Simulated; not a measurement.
Run report: Rh, single-point calculation

- system: Rh (1 atom in the cell)
- method: DFT, PBE, PAW with the program's default frozen-core files, scalar-relativistic, no spin polarisation

Its volume is 0.43 times that of the source entry. It belongs to a series of runs on one base structure; here: volume scaled by 0.429, to set the pressure. Figures and captions count atoms from 1; the log counts them from 0 in places.

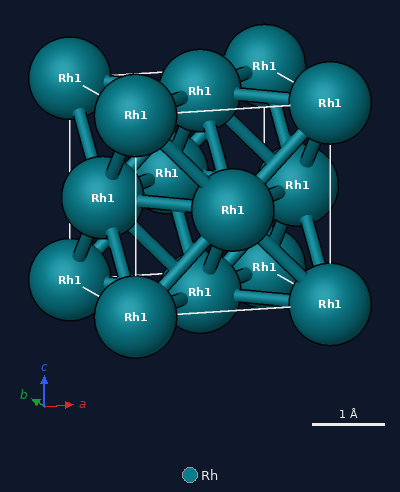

Fig. 1: The structure (ball-and-stick view of the cell 4 times as large as that of the calculation, set on its symmetry axes, seen slightly off an axis; atoms are numbered from 1 in the order of the input). An atom can appear more than once, as a periodic image. Near neighbours in the periodic cell (some may lie outside the picture): Rh has 12 Rh at 2.04 Å.

## Input file
```yaml
crystal:
  lattice:
    - [0.0, 1.4446864774, 1.4446864774]
    - [1.4446864774, 0.0, 1.4446864774]
    - [1.4446864774, 1.4446864774, 0.0]
  atoms:
    - { symbol: Rh, position: [0.0, 0.0, 0.0] }
kpoints:
  mp_grid: { grid: [23, 23, 23] }
scf:
  occupations: { method: fermi_dirac, width: 0.08 }
hamiltonian:
  xc: pbe
  pseudopotentials: { kind: paw }
output:
  forces: true
  stress: true
  eigenvalues: true
```

Run as:
```bash
dft run input.yaml --threads 1 --pin off --max-ram 3584MiB --backend cpu --events-out ev --progress --plain --runs-dir out
```

## Output
```
Engine: dft, aarch64-unknown-linux-gnu
Pseudopotentials: kind: paw
Pseudopotential: Rh, paw, valence charge 17, recommended cutoff 420 eV (normal), Rh.paw
Functional definition: PBE
  parameter kappa = 0.804
  parameter beta = 0.06672455060314922
  exchange = pbe_x(kappa = kappa, mu = beta*pi^2/3)
  correlation = pbe_c(beta = beta)
Crystal: 1 atoms, lattice volume = 6.030 Å³
Basis set: ecut = 420 eV, 113 PW (Γ), exchange–correlation on 30×30×30 points (8 copies of the dense FFT grid, shifted against one another)
Bands: 13, of which v1, the nominal top of the filled ones, is band 9 counted from 1 (8 counted from 0)
Symmetry: 48 space group operations
Space group: Fm-3m (ITA 225), of the structure as read, at distance tolerance 1.8e-5 Å
k-points: 364 of 12167
Non-local potential: Rh, projectors of the file, l = 0: 3, l = 1: 2, l = 2: 2, l = 3: 1
PAW form: soft (Blöchl's): semilocal exchange-correlation on the pseudo side does not see the compensation charge
PAW one-centre angular grid: Rh, 590 points (default); XC on 64 Gauss nodes
Initial density: superposition of atomic densities (neutral atoms: chi_scale 0, normalization atom), corrected by the library's trained network
Initial wavefunctions: pseudopotential atomic-orbital guess
Functional: x = pbe(κ = 0.804, μ = 0.2195149727645171), c = pbe(β = 0.06672455060314922)
SCF iter   1: F=—  HF=-6391.272141 eV  |F-HF|=—  |Δ(HF+E_count)|=         —  Δρ=7.99e-1  dr2=2.03e1  ethr=1.77e-3  ⟨swp⟩=5.9  Hψ=30458  notcnv=0
preconditioner: auto → none  [metal: Δε(μ)=0.014 eV  Ē_g=45.014 eV  σ=0.080 eV  W_gap=0.04  n_scr=0 (ndim 8)  ℏωp=58.6 eV  f_vac=0.000  D(μ)=0.41/eV (n_scr^D=0)]
SCF iter   2: F=—  HF=-6384.354553 eV  |F-HF|=—  |Δ(HF+E_count)|=    6.92e0  Δρ=2.76e-1  dr2=1.39e0  ethr=1.77e-3  ⟨swp⟩=3.7  Hψ=14914  notcnv=0  defer=14
SCF iter   3: F=—  HF=-6384.179569 eV  |F-HF|=—  |Δ(HF+E_count)|=   1.75e-1  Δρ=7.96e-2  dr2=9.22e-2  ethr=1.77e-3  ⟨swp⟩=2.3  Hψ=10862  notcnv=0  defer=19
SCF iter   4: F=—  HF=-6384.197081 eV  |F-HF|=—  |Δ(HF+E_count)|=   1.75e-2  Δρ=6.42e-3  dr2=7.11e-4  ethr=5.42e-4  ⟨swp⟩=2.0  Hψ=6531  notcnv=0  defer=23
SCF iter   5: F=—  HF=-6384.197419 eV  |F-HF|=—  |Δ(HF+E_count)|=   3.38e-4  Δρ=1.12e-3  dr2=1.37e-5  ethr=4.18e-6  ⟨swp⟩=2.1  Hψ=7651  notcnv=0  defer=23
SCF iter   6: F=—  HF=-6384.197411 eV  |F-HF|=—  |Δ(HF+E_count)|=   8.30e-6  Δρ=3.19e-5  dr2=9.85e-9  ethr=5.88e-10  ⟨swp⟩=5.7  Hψ=28139  notcnv=0
SCF iter   7: F=-6384.197411 eV  HF=-6384.197411 eV  |F-HF|=2.73e-11  |Δ(HF+E_count)|=   1.14e-9  Δρ=2.97e-6  dr2=1.55e-10  ethr=5.79e-11  ⟨swp⟩=2.0  Hψ=13845  notcnv=0
SCF 1 converged in 7 iterations: F = -6384.197411 eV  dr2 = 1.55e-10
  greatest PAW one-centre occupation: 1.014 electrons in one spin orbital (limit 2), on the Rh atom at site 0 (counted from 0), in its partial waves of l = 1
```

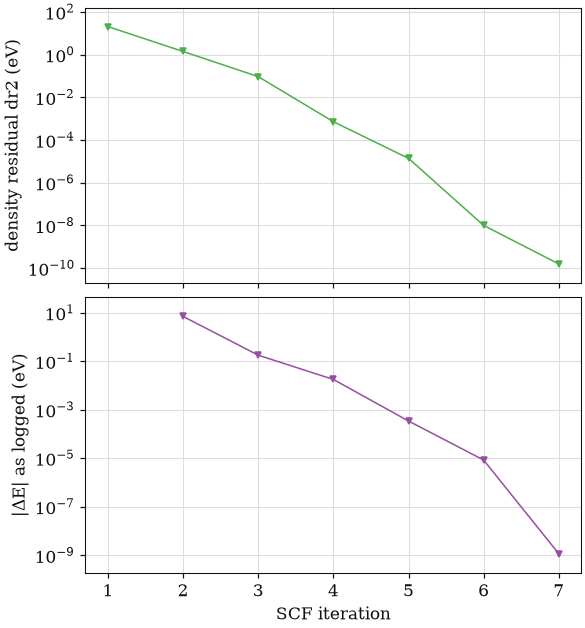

Fig. 2: Convergence of the self-consistent field: density residual dr2 and size of the energy change against the SCF iteration. The residual falls at every step.

```
SCF converged after 7 iterations
Free energy (F): -6384.197411 eV
Harris-Foulkes:  -6384.197411 eV  (|F-HF|=2.73e-11)
Internal energy: -6384.188254 eV  (E = F + TS)
E sigma→0 (E₀):  -6384.192832 eV
Entropy (-TS):   -0.009157 eV (-9.157 meV/atom)
Fermi energy:    58.528518 eV
--- Per-component energies (eV) ---
  E_band       = 432.406181
  E_kinetic    = 642.636435
  E_local      = -536.717361  (includes V_loc(G=0)·N_el)
  E_nonlocal   = 383.659795
  E_hartree    = 266.254525
  E_xc         = -237.350445
  E_vxc        = -299.661859  (∫ρ·V_xc dr)
  E_paw        = -3600.936299  (= ΣΔE_a)
  E_vpaw       = -290.021139  (= ΣTr[D̂ρ^β])
  E_aug_tail   = 0.000898  (compensation charges beyond the density's cutoff)
  E_ewald      = -3301.735802
  E_smearing   = -0.009157  (= −TS)
  E_closure    = -0.000000  (closes the sum)
  Σ components = -6384.197411   (vs F -6384.197411, Δ=0.00e0)
--- Forces (eV/Å), atoms counted from 1 ---
  atom   1  Rh    -0.00000000     0.00000000    -0.00000000
  max |Σ_I F_I| component: 4.52e-32 eV/Å
--- Stress (GPa, compression-positive) ---
     1626.366269       0.000000       0.000000
        0.000000    1626.366269      -0.000000
        0.000000      -0.000000    1626.366269
  P = ⅓ Tr σ = 1626.3663 GPa (16263.663 kbar)
--- Band table (eV; the first three rows and the last of 364) ---
  k-point 0: bands = ["-27.3367", "10.3580", "10.3580", "10.3580", "45.9765", "47.8276", "47.8276", "47.8276", "54.9334", "54.9334", "68.3497", "79.1506", "79.1506"]
  k-point 1: bands = ["-27.2941", "10.1721", "10.3361", "10.3361", "46.1630", "47.7239", "47.9231", "47.9231", "54.8313", "54.8313", "68.7183", "78.6193", "79.4834"]
  k-point 2: bands = ["-27.1683", "9.6377", "10.2726", "10.2726", "46.4383", "47.7170", "48.1875", "48.1875", "54.5705", "54.5705", "69.7505", "77.4042", "80.4562"]
  k-point 363: bands = ["-23.8182", "4.4028", "4.6713", "6.9144", "43.0097", "46.9784", "48.2201", "53.4623", "62.1441", "77.2040", "77.7977", "80.3345", "82.2233"]
```

## Key numbers

| quantity | value |
| --- | --- |
| outcome | converged |
| space group (tolerance 0.01 Å) | Fm-3m (225) |
| electrons treated | 17 |
| free energy | −6384.1974 eV |
| Fermi energy | 58.529 eV |
| pressure | 1626.37 GPa |
| largest force (length of the vector) | under 0.001 eV/Å |
| hardware | 1 thread of Arm Neoverse V1, 24 GiB of memory available, shared host |
| wall time | 3.3 s |
| peak memory | 0.29 GiB |

## Remarks

The cell is under a pressure of 1626 GPa at this level, so it is not at its equilibrium volume.
